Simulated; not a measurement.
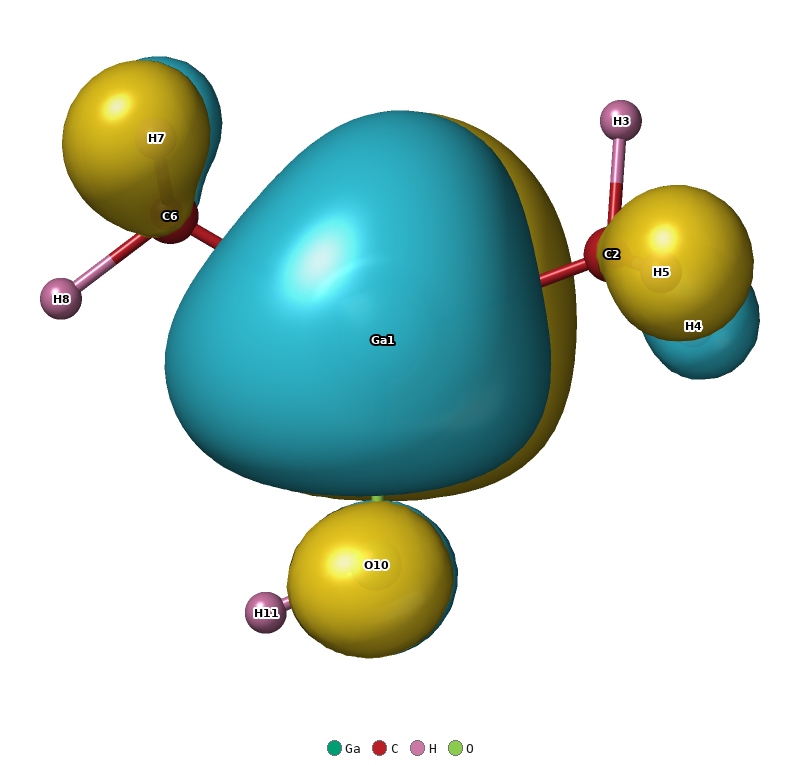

Figure 1: C$_{2}$H$_{7}$GaO (GaMe2(OH)). The LUMO at ±0.08 Å⁻³ᐟ² (yellow and cyan are the two phases), seen at a tilt.

Geometry: PBE0-D4/def2-SVP.

Method: RKS PBE0-D4/def2-TZVP.

```json
{"atom": "Ga", "x (Å)": "-0.1039", "y (Å)": "-0.3213", "z (Å)": "0.0289"}
{"atom": "C", "x (Å)": "1.8476", "y (Å)": "-0.4137", "z (Å)": "-0.0837"}
{"atom": "H", "x (Å)": "2.2994", "y (Å)": "0.5150", "z (Å)": "-0.4609"}
{"atom": "H", "x (Å)": "2.1431", "y (Å)": "-1.2494", "z (Å)": "-0.7360"}
{"atom": "H", "x (Å)": "2.2621", "y (Å)": "-0.6168", "z (Å)": "0.9170"}
{"atom": "C", "x (Å)": "-1.2826", "y (Å)": "1.2513", "z (Å)": "-0.0437"}
{"atom": "H", "x (Å)": "-1.0534", "y (Å)": "1.9348", "z (Å)": "0.7901"}
{"atom": "H", "x (Å)": "-2.3482", "y (Å)": "0.9836", "z (Å)": "0.0123"}
{"atom": "H", "x (Å)": "-1.1124", "y (Å)": "1.8104", "z (Å)": "-0.9779"}
{"atom": "O", "x (Å)": "-0.8464", "y (Å)": "-1.9445", "z (Å)": "0.2382"}
{"atom": "H", "x (Å)": "-1.8053", "y (Å)": "-1.9495", "z (Å)": "0.3157"}
```

Where does this orbital lie, and at what energy?

Answer. It lies mainly on Ga1 (about 70 %), O10 (about 5 %), C6 (about 5 %) and C2 (about 5 %). Its energy is −0.20 eV.

The PBE0-D4/def2-TZVP single point behind this (11 atoms in its input) needed 1.1 s (wall time) on 4 threads of Intel Xeon 6975P-C. Command: `dft run in.yaml --threads 4 --pin off --events-out ev --progress --plain --max-ram 3916MiB`. The host was shared, and the program was a development build.
